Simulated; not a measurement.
# NaRh: a trial structure relaxed

Aim: relax NaRh from this start, FeO type (R-3m, No. 166), and see where it ends.

Program: an electronic-structure code. Level of theory: DFT PBE, scalar-relativistic, plane waves, PAW. These are calculated values, not measurements.

## 1. The starting structure

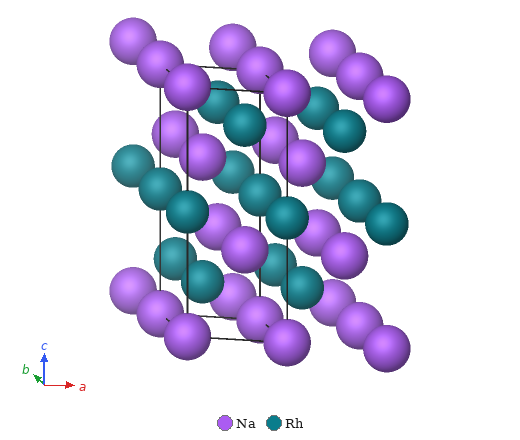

Start, viewed slightly off an axis; sodium purple, rhodium blue. 2×2×1 cells are drawn. Atoms on the faces are drawn again on the opposite ones. The cell drawn here is the conventional one.

Structure file:

```
Na Rh
1.0
     1.84287    1.06398    3.05484
    -1.84287    1.06398    3.05484
     0.00000   -2.12796    3.05484
Na Rh
1 1
Direct
  0.00000 0.00000 0.00000
  0.50000 0.50000 0.50000
```

## 2. Probe: one point at the start

Contents of input.yaml:

```yaml
crystal:
  lattice:
    - [1.8428676349, 1.0639801251, 3.0548402504]
    - [-1.8428676349, 1.0639801251, 3.0548402504]
    - [0.0, -2.1279602503, 3.0548402504]
  atoms:
    - { symbol: Na, position: [0.0, 0.0, 0.0] }
    - { symbol: Rh, position: [0.5, 0.5, 0.5] }
basis:
  ecutwfc: 420
kpoints:
  mp_grid: { grid: [6, 6, 6] }
hamiltonian:
  xc: pbe
scf:
  occupations: { method: gaussian, width: 0.1 }
  lower_state_search: "off"
output:
  forces: true
  stress: true
  eigenvalues: true
```

On the command line:

```console
dft run input.yaml --threads 1 --pin off --max-ram 2560MiB --backend cpu --events-out ev --progress --plain --runs-dir out
```

Standard output, shortened:

```text
[...]
SCF converged after 6 iterations
Free energy (F): -7886.756354 eV
[...]
E sigma→0 (E₀):  -7886.745483 eV
Entropy (-TS):   -0.021743 eV (-10.872 meV/atom)
Fermi energy:    9.534510 eV
[...]
--- Forces (eV/Å), atoms counted from 1 ---
  atom   1  Na    -0.00000000     0.00000000    -0.00000000
  atom   2  Rh     0.00000000     0.00000000     0.00000000
[...]
--- Stress (GPa, compression-positive) ---
        5.010830      -0.000000       0.000000
        0.000000       5.010830      -0.000000
       -0.000000      -0.000000       5.960686
  P = ⅓ Tr σ = 5.3274 GPa (53.274 kbar)
--- Band table (eV; the first three rows and the last of 32) ---
  k-point 0: bands = ["-67.1531", "-40.9976", "-35.1200", "-35.1200", "-35.1097", "-12.9344", "-12.9319", "-12.9319", "5.4512", "8.5341", "8.5876", "8.5876", "8.9228", "8.9228", "21.0877", "22.1843", "22.5236"]
[...]
```

Run time: 1.3 s. Hardware: 1 thread of Arm Neoverse V1, shared host; peak memory 0.28 GiB.

Read-out: pressure 5.3 GPa, largest force 0.00 eV/Å, gap on this mesh none (metal). With stress or forces this large, a rough relaxation on a coarse mesh goes ahead of the careful one.

[end of part 1 of 3]
